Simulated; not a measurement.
# Vibrational modes of TiC

TiC, hexagonal, space group P6₃/mmc (No. 194). Drawn are three of the zone-centre modes. The arrows give direction and relative size of each atom's displacement. Modes computed with PBEsol by linear response (a plane-wave cutoff of 420 eV and 15 × 15 × 8 k-points), at the computed lattice constants.

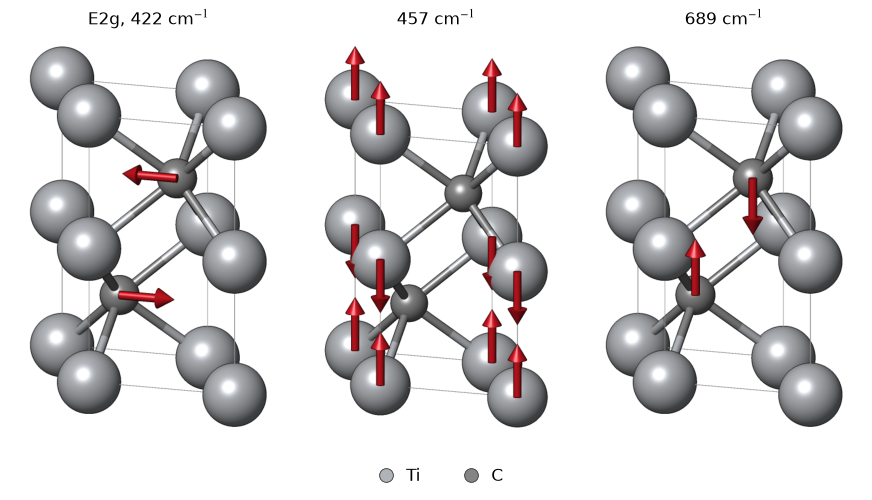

- The E2g mode at 422 cm⁻¹ is twofold, so the motion can also point elsewhere; in it the Ti atoms stay at rest and the C atoms move.
- The mode at 457 cm⁻¹: the C atoms stay at rest and the Ti atoms move.
- The mode at 689 cm⁻¹: the Ti atoms stay at rest and the C atoms move.

This is a hypothetical crystal: its structure was drawn up for calculations, not measured.

Cost of the run (DFPT phonons, PBEsol, TiC, 4 atoms, k-mesh 15×15×8, cutoff 420 eV): 47 s of wall time on 4 threads of Arm Neoverse V2, shared host.
